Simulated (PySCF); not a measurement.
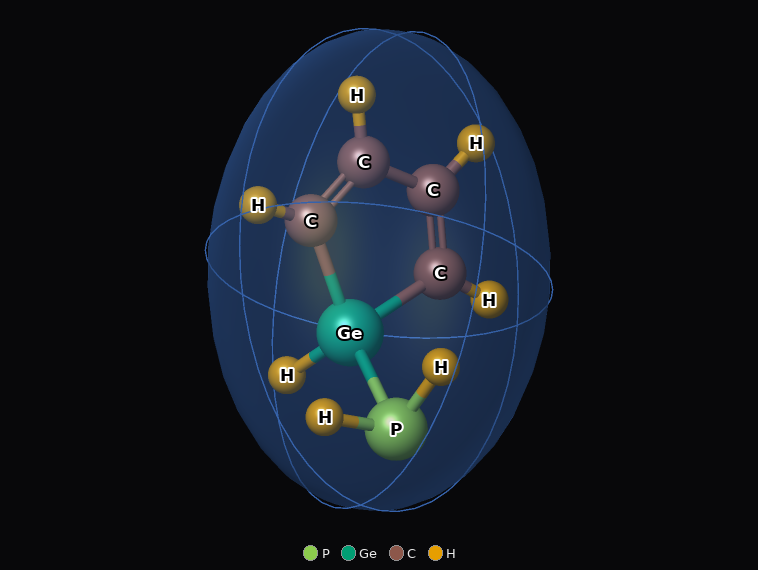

The ellipsoid shows the static dipole polarisability: its half-axes are proportional to the principal values. The computed structure is the end point of a GFN2-xTB optimisation. No frequency run is at hand to confirm it as a minimum. Computed with ωB97X-D/def2-SVPD (PySCF 2.14.0).

How large and how anisotropic is the polarisability?

Principal values 81.3, 92.6, 128.9 bohr³; mean 100.9 bohr³ (14.95 Å³); anisotropy 43.1 bohr³, so the longest axis is 1.59 times the shortest.

The geometry is semi-empirical. Around Ge, P such bond lengths and angles can be off by a tenth of an ångström or more and by several degrees, and values that hang on the shape move with them.

Timing: the TDDFT wB97X-D/def2-SVPD run behind this (13 atoms in its input) took 45 s on one thread of Arm Neoverse V1, with a peak memory of 0.85 GiB. The host was shared, so the time is rough.
